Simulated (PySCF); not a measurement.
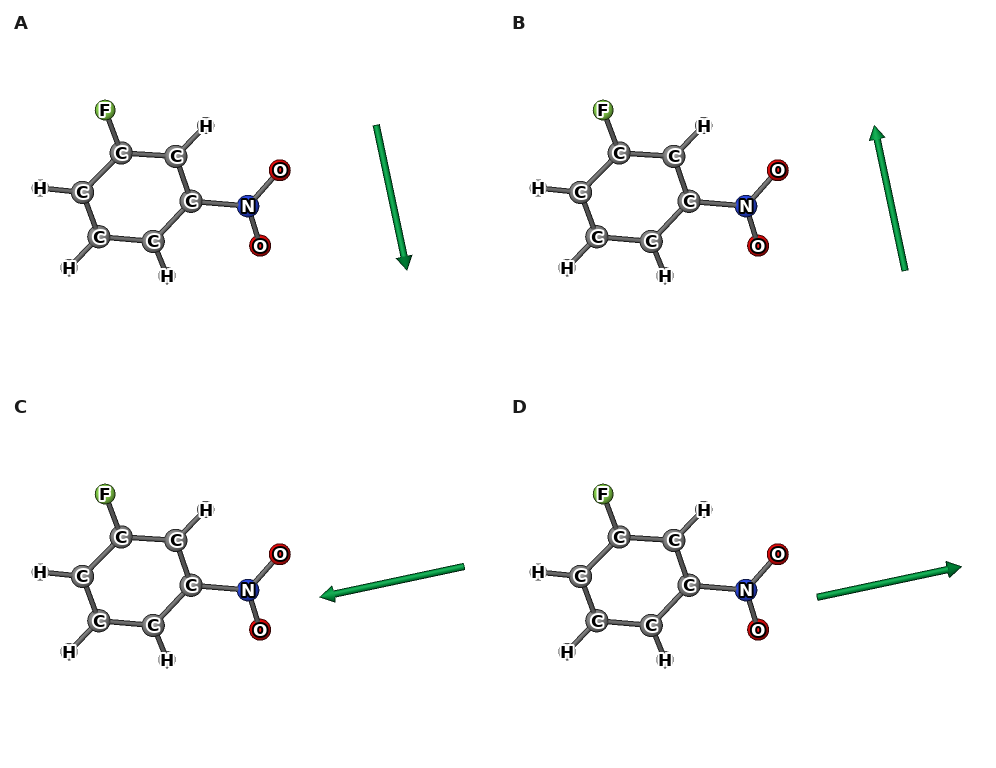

The same molecule four times, each with an arrow. Computed geometry: GFN2-xTB optimisation. No frequency run is at hand to confirm it as a minimum. Properties computed with B3LYP/pcJ-1, gas phase (PySCF 2.14.0).

> Which arrow points along the dipole moment, from the negative to the positive end?

C. The dipole moment is 3.97 D.

Run time: the B3LYP/pcJ-1 indirect spin-spin coupling run behind this (14 atoms in its input) took 46 s (wall time) on one thread (processor not recorded).
